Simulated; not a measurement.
Single-point calculation, with input and output: CH2N2

CH2N2, multiplicity 3, computed with BHLYP/STO-3G, UKS.

The geometry is that of the parent species in another charge or spin state. The geometry comes from this level: PBE0-D4/def2-TZVP.

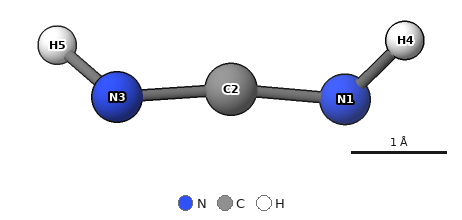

**Figure 1.** The structure as given in the input (ball-and-stick view, seen on its broad side; atoms are numbered from 1 in the order of the input). Bond lengths as drawn: C–N 1.22 Å and H–N 1.01 Å.

### The input
```yaml
crystal:
  periodic: [false, false, false]
  atoms:
    - {symbol: N, position_ang: [-1.223010, -0.197100, -0.034990]}
    - {symbol: C, position_ang: [-0.008090, -0.139620, -0.075660]}
    - {symbol: N, position_ang: [1.197320, -0.245880, -0.204970]}
    - {symbol: H, position_ang: [-1.767940, 0.622550, -0.262140]}
    - {symbol: H, position_ang: [1.801730, -0.039940, 0.577760]}
basis:
  gaussian: {orbitals: STO-3G}
magnetization: {spin_polarized: true, initial_magnetization: 2}
hamiltonian: {xc: {name: BHLYP}}
accuracy: high
```

Command:
```bash
dft run job.yaml --threads 1 --pin off --max-ram 3480MiB --events-out events.jsonl --progress --plain --runs-dir runs
```

### Output
```
Functional definition: BHLYP
  name "BHLYP"
  parameter a = 0.5
  exchange = (1 - a)*b88_x + a*exact_x
  correlation = lyp_c
299 factors; integrals over basis functions are off by at most 1.1e-8 eV
mean field evaluation 1: about -3985.7585 eV, gradient 8.9e0 eV
mean field evaluation 2: about -3986.2601 eV, gradient 6.0e0 eV
mean field evaluation 4: about -3986.4582 eV, gradient 3.3e-1 eV
mean field evaluation 8: about -3986.4935 eV, gradient 2.6e-2 eV
mean field evaluation 16: about -3986.4936 eV, gradient 1.6e-4 eV
mean field evaluation 32: about -3986.4706 eV, gradient 1.3e-1 eV
mean field -3986.49357121 eV, -146.5009365996 hartree, gradient 9.3e-9 eV, S^2 2.000828; 4 other end points of the search recorded, 0 dependent functions left out
reference -3986.49358795 eV, -146.5009372148 hartree; 12, 10 occupied and 5, 7 virtual orbitals, 299 factors
Total energy: -3986.49358795 eV, -146.5009372148 hartree
```

### Summary

| quantity | value |
| --- | --- |
| outcome | converged |
| total energy | −146.500937 hartree |
| basis functions | 17 |
| ⟨S²⟩ | 2.001 |
| SCF solution under orbital rotations | stable |
| hardware | 1 thread of Arm Neoverse V1, 24 GiB of memory available, shared host |
| wall time | 4.8 s |
| peak memory | 0.12 GiB |
